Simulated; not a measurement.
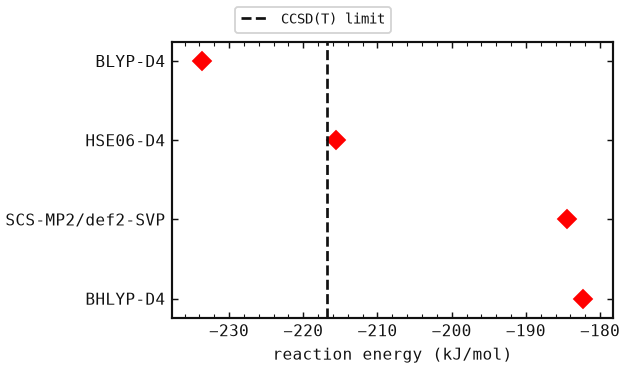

Electronic reaction energy of GeH₃Cl ([Cl][GeH3]) + F ([F]) [doublet] → GeH₂Cl ([Cl][GeH2]) [doublet] + HF (F) (SMILES in brackets) at several levels (functionals in def2-TZVPP unless a basis is named), isolated molecules at PBE0-D4 triple-zeta geometries, minima by their frequencies, no zero-point or thermal terms. The line is frozen-core CCSD(T) at the basis limit (MP2 extrapolated from triple and quadruple zeta, plus CCSD(T) less MP2 in a smaller set). The distance of SCS-MP2/def2-SVP to the limit includes basis error. The limit lies 12.0 kJ/mol from CCSD(T)/def2-TZVPP, so the line itself is uncertain by a part of that.

Q: What do zero-point energy and temperature add?

A: Zero-point change 0.4 kJ/mol; at 298.15 K and 1 bar the CCSD(T) limit plus thermal terms gives an enthalpy of reaction of −214.3 and a free energy of −221.6 kJ/mol (harmonic PBE0-D4 modes, ideal gas).

Q: Give the values.

A:
| level | kJ/mol | less CCSD(T) limit |
| --- | --- | --- |
| BLYP-D4 | −233.6 | −16.8 |
| HSE06-D4 | −215.7 | 1.2 |
| SCS-MP2/def2-SVP | −184.4 | 32.4 |
| BHLYP-D4 | −182.3 | 34.5 |
| CCSD(T) limit | −216.8 | 0.0 |

Caveats: no scalar relativity up to krypton; outer-core shells are correlated without core-valence functions, which makes the correlated values less sure.
